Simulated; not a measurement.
# Neighbours in GaI₃, shell by shell

GaI₃, cubic, space group Pm3̄m (No. 221), with a = 5.589 Å. Cell and atoms were relaxed with PBEsol.

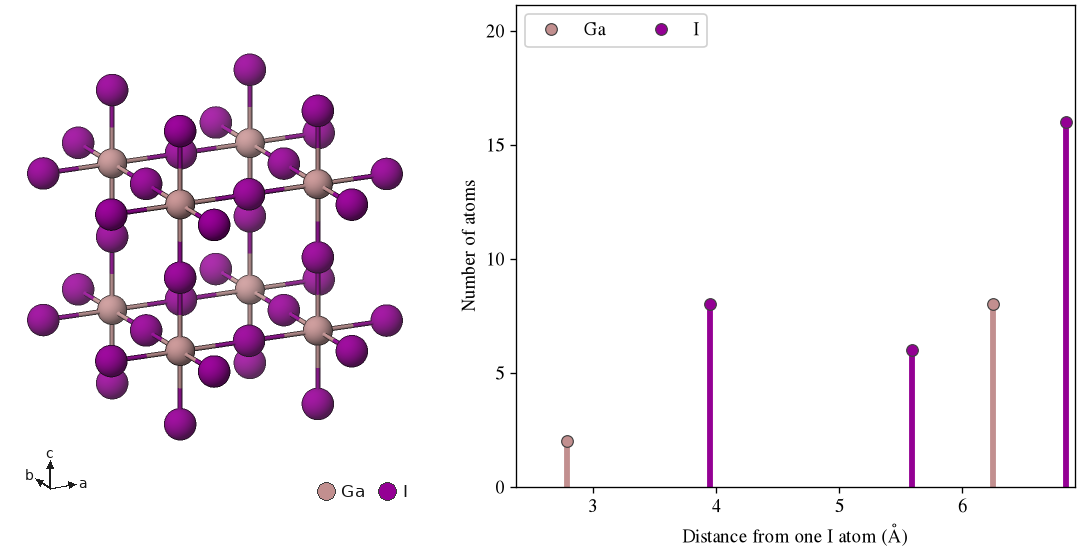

Counting outward from one I, the atoms come in shells: 2 Ga at 2.79 Å, 8 I at 3.95 Å, 6 I at 5.59 Å and 8 Ga at 6.25 Å. A pair distribution function has its peaks at these distances, each broadened by the atoms' motion. The nearest other I atoms lie 3.95 Å away, 1.41 times as far as the first shell.

| distance (Å) | element | atoms |
| --- | --- | --- |
| 2.794 | Ga | 2 |
| 3.952 | I | 8 |
| 5.589 | I | 6 |
| 6.249 | Ga | 8 |
| 6.845 | I | 16 |

The structure was constructed for the calculation and doesn't come from an experiment.

Run time: 14 s on 4 threads of Arm Neoverse V2, shared host (cell relaxation, PBEsol, GaI3, 4 atoms, k-mesh 8×8×8, cutoff 420 eV).
